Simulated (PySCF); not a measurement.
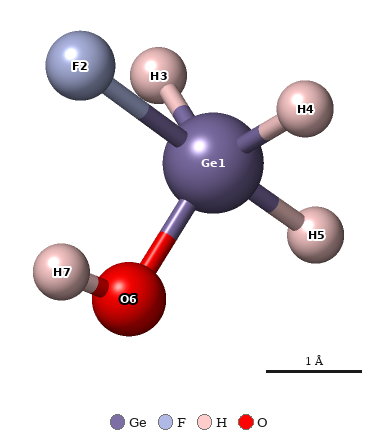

The starting structure (ball-and-stick view, seen at a tilt; atoms are numbered from 1 in the order of the input). Sticks mark near contacts. Bond lengths as drawn: F–Ge 2.11 Å, Ge–H 1.54 to 1.61 Å, Ge–O 1.73 Å and H–O 0.97 Å.

## GeH4OF (charge −1): geometry relaxation

System: GeH4OF, charge −1.
Method: PBE0-D3(BJ)/def2-TZVPD geometry optimisation, gas phase (PySCF 2.14.0).

Input file
```
{"job": {"xc": "PBE0", "basis": "def2-TZVPD", "d3": "d3bj", "grid": 3, "kind": "geom", "shake": 0.01}, "charge": -1, "multiplicity": 1, "parts": [{"atoms": "0-4", "charge": 0, "multiplicity": 1}, {"atoms": "5-6", "charge": -1, "multiplicity": 1}]}
Ge    -0.202730    -0.438149     0.373532
F      1.387505     0.596472     1.307742
H     -1.040993     0.332473     1.407895
H      0.359463     0.296206    -0.855232
H     -1.430123    -1.203757    -0.344005
O      0.604640    -1.883647     0.889004
H      1.400315    -1.593932     1.352855
```

The first line tells a small driver script what to run in PySCF; the rest is the geometry in Å.

Launch command:
```bash
OMP_NUM_THREADS=1 python <driver script> task.json out
```

The program's output
```
step   0  E = -2254.18279279  max force = 0.034669
step   1  E = -2254.18800005  max force = 0.010216
step   2  E = -2254.18629621  max force = 0.011686
step   3  E = -2254.18819293  max force = 0.007604
step   4  E = -2254.18864649  max force = 0.003626
step   5  E = -2254.18876027  max force = 0.001601
step   6  E = -2254.18879300  max force = 0.000726
step   7  E = -2254.18880757  max force = 0.000458
step   8  E = -2254.18880829  max force = 0.000156
optimisation converged
```

Trajectory as extended XYZ (Å, eV, eV/Å), 9 frames, from step=0 to step=8
```
7
Properties=species:S:1:pos:R:3:forces:R:3 step=0 energy=-61339.43813
Ge   -0.2027   -0.4381    0.3735   -0.5957   1.7827  -0.3940
F     1.3875    0.5965    1.3077   -0.2200  -0.5022  -0.0904
H    -1.0410    0.3325    1.4079   -0.1687   0.2079   0.1861
H     0.3595    0.2962   -0.8552    0.0135   0.1632  -0.2819
H    -1.4301   -1.2038   -0.3440   -0.0058  -0.1486  -0.0481
O     0.6046   -1.8837    0.8890    1.1205  -1.6523   0.7080
H     1.4003   -1.5939    1.3529   -0.1440   0.1493  -0.0796
7
Properties=species:S:1:pos:R:3:forces:R:3 step=1 energy=-61339.57983
Ge   -0.2078   -0.3964    0.3686    0.5253  -0.1976   0.3291
F     1.4001    0.3919    1.3312   -0.1709   0.0784  -0.1068
H    -1.0684    0.4310    1.3902    0.0827  -0.0696  -0.1109
H     0.3187    0.3928   -0.8844   -0.0788  -0.0793   0.1246
H    -1.4184   -1.2019   -0.3487    0.1128  -0.0212   0.0562
O     0.6437   -1.9421    0.9134   -0.4866   0.1606  -0.3114
H     1.4104   -1.5698    1.3615    0.0155   0.1288   0.0193
7
Properties=species:S:1:pos:R:3:forces:R:3 step=2 energy=-61339.53347
Ge   -0.1766   -0.3906    0.3871   -0.1237   0.1929  -0.0610
F     1.3579    0.5476    1.3047   -0.0890  -0.5797  -0.0495
H    -1.0290    0.4213    1.4116   -0.0934  -0.0444  -0.0056
H     0.3512    0.3815   -0.8617   -0.0466  -0.0456  -0.0811
H    -1.3648   -1.2247   -0.3178   -0.1557   0.0763  -0.0995
O     0.5808   -1.9831    0.8741    0.3536   0.6009   0.1924
H     1.3588   -1.6463    1.3338    0.1549  -0.2004   0.1044
7
Properties=species:S:1:pos:R:3:forces:R:3 step=3 energy=-61339.58508
Ge   -0.1939   -0.3958    0.3770    0.1861   0.0552   0.1250
F     1.3781    0.4703    1.3173   -0.1343  -0.3090  -0.0794
H    -1.0440    0.4278    1.4013   -0.0310  -0.0618  -0.0615
H     0.3380    0.3886   -0.8687   -0.0781  -0.0678  -0.0006
H    -1.3918   -1.2184   -0.3333   -0.0211   0.0408  -0.0214
O     0.6095   -1.9619    0.8928    0.0007   0.3910  -0.0216
H     1.3823   -1.6050    1.3454    0.0777  -0.0483   0.0594
7
Properties=species:S:1:pos:R:3:forces:R:3 step=4 energy=-61339.59742
Ge   -0.1951   -0.3955    0.3763    0.1865   0.0228   0.1265
F     1.3847    0.4311    1.3222   -0.0949  -0.1186  -0.0601
H    -1.0512    0.4254    1.3940   -0.0251  -0.0145  -0.0269
H     0.3273    0.3860   -0.8719   -0.0406  -0.0182  -0.0132
H    -1.3955   -1.2108   -0.3362   -0.0192  -0.0016  -0.0172
O     0.6185   -1.9471    0.8977   -0.0189   0.1608  -0.0293
H     1.3897   -1.5834    1.3496    0.0122  -0.0308   0.0201
7
Properties=species:S:1:pos:R:3:forces:R:3 step=5 energy=-61339.60052
Ge   -0.1901   -0.3930    0.3795    0.0823   0.0404   0.0536
F     1.3855    0.4128    1.3212   -0.0462  -0.0084  -0.0276
H    -1.0565    0.4264    1.3882   -0.0170   0.0089   0.0049
H     0.3175    0.3886   -0.8736   -0.0084   0.0075  -0.0221
H    -1.3920   -1.2085   -0.3350   -0.0152  -0.0110  -0.0112
O     0.6214   -1.9398    0.8975    0.0171  -0.0080   0.0035
H     1.3924   -1.5808    1.3539   -0.0127  -0.0294  -0.0010
7
Properties=species:S:1:pos:R:3:forces:R:3 step=6 energy=-61339.60141
Ge   -0.1857   -0.3897    0.3820    0.0267   0.0373   0.0182
F     1.3818    0.4145    1.3193   -0.0264   0.0028  -0.0178
H    -1.0587    0.4282    1.3878   -0.0073   0.0064   0.0051
H     0.3131    0.3911   -0.8766    0.0024   0.0078  -0.0088
H    -1.3887   -1.2074   -0.3336   -0.0035  -0.0064  -0.0011
O     0.6219   -1.9398    0.8960    0.0251  -0.0315   0.0119
H     1.3946   -1.5913    1.3569   -0.0169  -0.0164  -0.0076
7
Properties=species:S:1:pos:R:3:forces:R:3 step=7 energy=-61339.60180
Ge   -0.1817   -0.3861    0.3846   -0.0114   0.0203  -0.0139
F     1.3767    0.4194    1.3140   -0.0003   0.0009   0.0042
H    -1.0611    0.4297    1.3886    0.0010   0.0010   0.0042
H     0.3114    0.3955   -0.8776   -0.0005   0.0006  -0.0021
H    -1.3851   -1.2067   -0.3313    0.0051  -0.0010   0.0034
O     0.6221   -1.9418    0.8941    0.0077  -0.0236   0.0078
H     1.3960   -1.6045    1.3595   -0.0016   0.0018  -0.0036
7
Properties=species:S:1:pos:R:3:forces:R:3 step=8 energy=-61339.60182
Ge   -0.1816   -0.3855    0.3844   -0.0063   0.0080  -0.0018
F     1.3757    0.4199    1.3155    0.0002  -0.0020  -0.0025
H    -1.0602    0.4301    1.3896   -0.0005  -0.0006  -0.0015
H     0.3107    0.3952   -0.8788    0.0024   0.0015   0.0034
H    -1.3846   -1.2065   -0.3311    0.0012  -0.0011   0.0023
O     0.6220   -1.9424    0.8938    0.0020  -0.0078   0.0001
H     1.3963   -1.6052    1.3584    0.0010   0.0020   0.0000
```

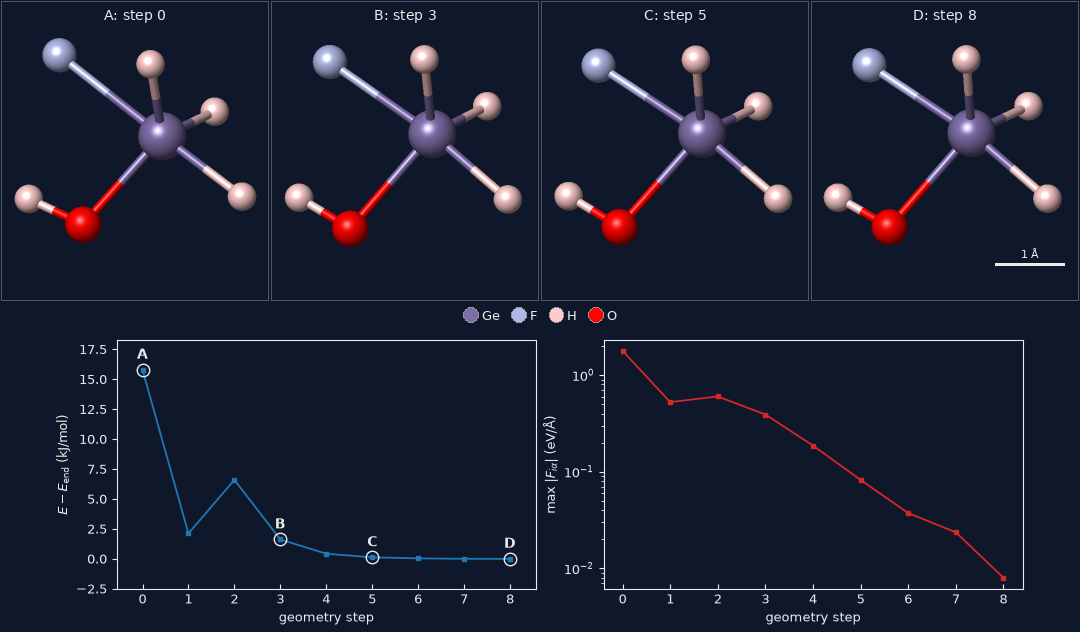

Frames of the relaxation (ball-and-stick view, seen at a tilt) above the curves, on which the letters mark them (steps are counted from 0).

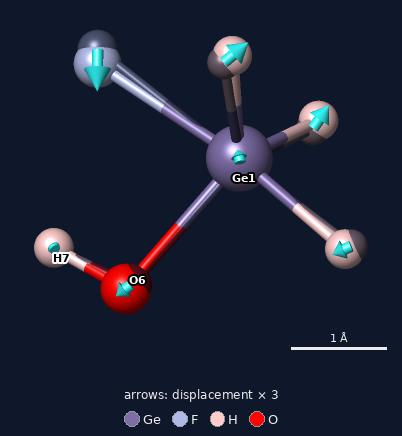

Start (faint) and end (solid) with the displacements as teal arrows, magnified 3 times (ball-and-stick view, seen at a tilt). The two geometries are laid on each other by the best rigid fit. The atom that moves furthest after the best rigid fit is F2 (0.15 Å). Largest moves by element: F 0.15 Å, H 0.11 Å, O 0.07 Å, Ge 0.05 Å. Among the contacts that change: Ge1–F2 2.115 → 1.985 Å, Ge1–O6 1.734 → 1.825 Å, Ge1–H3 1.538 → 1.564 Å, Ge1–H5 1.615 → 1.623 Å. Among the angles that change: F2–Ge1–H5 179.0° → 173.5°, Ge1–O6–H7 106.0° → 100.9°, F2–Ge1–H4 81.1° → 86.0°. The energy falls by 15.8 kJ/mol in 8 geometry steps. The largest force component goes from 1.8 to 0.008 eV/Å. (Atoms are counted from 1 in the order of the input.)

Key numbers

| quantity | value |
| --- | --- |
| outcome | converged |
| total energy | −2254.188808 hartree |
| point group | Cs |
| hardware | 1 CPU thread, shared host |
| wall time | 1.9 min |
| peak memory | 0.64 GiB |

Hardware used: one thread of Arm Neoverse V1. The machine was shared with other jobs.
